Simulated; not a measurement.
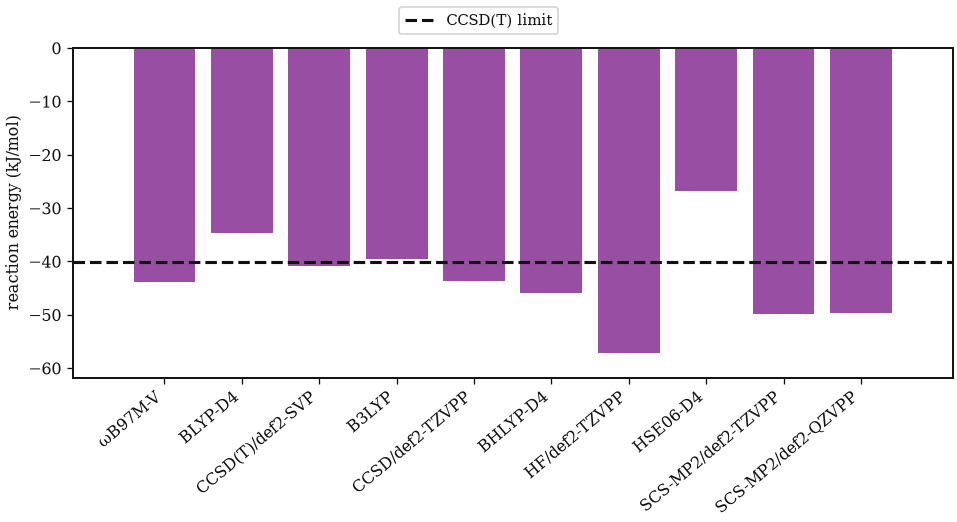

Electronic reaction energy of CH₇BSi₂ ([SiH3][SiH]1BC1) + AlNH₄ ([NH2][AlH2]) → AlSiNH₆ ([AlH2][NH][SiH3]) + CH₅BSi (B1C[SiH2]1) (SMILES in brackets) at several levels (functionals in def2-TZVPP unless a basis is named), isolated molecules at PBE0-D4 triple-zeta geometries, minima by their frequencies, no zero-point or thermal terms. The line is frozen-core CCSD(T) at the basis limit (MP2 extrapolated from triple and quadruple zeta, plus CCSD(T) less MP2 in a smaller set). No dispersion term is added to B3LYP. The distance of CCSD(T)/def2-SVP, CCSD/def2-TZVPP, SCS-MP2/def2-TZVPP and SCS-MP2/def2-QZVPP to the limit includes basis error.

Q: What do zero-point energy and temperature add?

A: Zero-point change −3.6 kJ/mol; at 298.15 K and 1 bar the CCSD(T) limit plus thermal terms gives an enthalpy of reaction of −45.4 and a free energy of −45.4 kJ/mol (harmonic PBE0-D4 modes, ideal gas).

Q: What range do the values span, the line included?

A: From −57.2 kJ/mol (HF/def2-TZVPP) to −26.8 kJ/mol (HSE06-D4).
